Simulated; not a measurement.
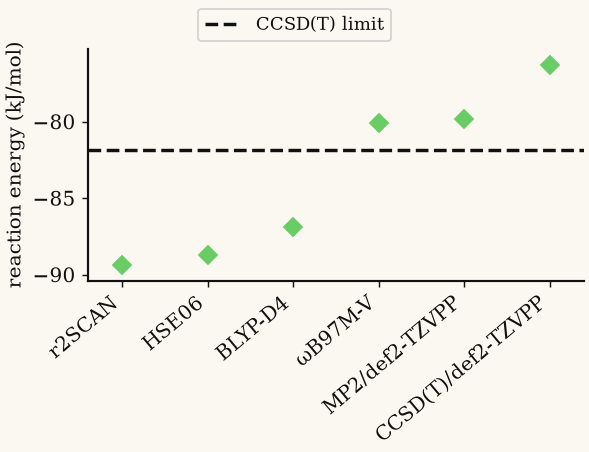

Electronic reaction energy of C₂H₄F₂Se (CC(F)(F)[SeH]) + PH₃O₂ (OPO) → PH₃SeO₂ (OP(O)[SeH]) + C₂H₄F₂ (CC(F)F) (SMILES in brackets) at several levels (functionals in def2-TZVPP unless a basis is named), isolated molecules at PBE0-D4 triple-zeta geometries, minima by their frequencies, no zero-point or thermal terms. The line is frozen-core CCSD(T) at the basis limit (MP2 extrapolated from triple and quadruple zeta, plus CCSD(T) less MP2 in a smaller set). No dispersion term is added to r2SCAN and HSE06. The distance of MP2/def2-TZVPP and CCSD(T)/def2-TZVPP to the limit includes basis error. The limit lies 5.6 kJ/mol from CCSD(T)/def2-TZVPP, so the line itself is uncertain by a part of that.

Q: Which level comes closest to the line (CCSD(T) limit), and which misses most?

A: Closest ωB97M-V (−80.1 kJ/mol), against −81.8 kJ/mol; farthest r2SCAN (−89.4 kJ/mol).

Q: Give the values.

A:
| level | kJ/mol | less CCSD(T) limit |
| --- | --- | --- |
| r2SCAN | −89.4 | −7.5 |
| HSE06 | −88.7 | −6.9 |
| BLYP-D4 | −86.9 | −5.0 |
| ωB97M-V | −80.1 | 1.7 |
| MP2/def2-TZVPP | −79.8 | 2.0 |
| CCSD(T)/def2-TZVPP | −76.3 | 5.6 |
| CCSD(T) limit | −81.8 | 0.0 |

Caveats: no scalar relativity up to krypton; outer-core shells are correlated without core-valence functions, which makes the correlated values less sure.
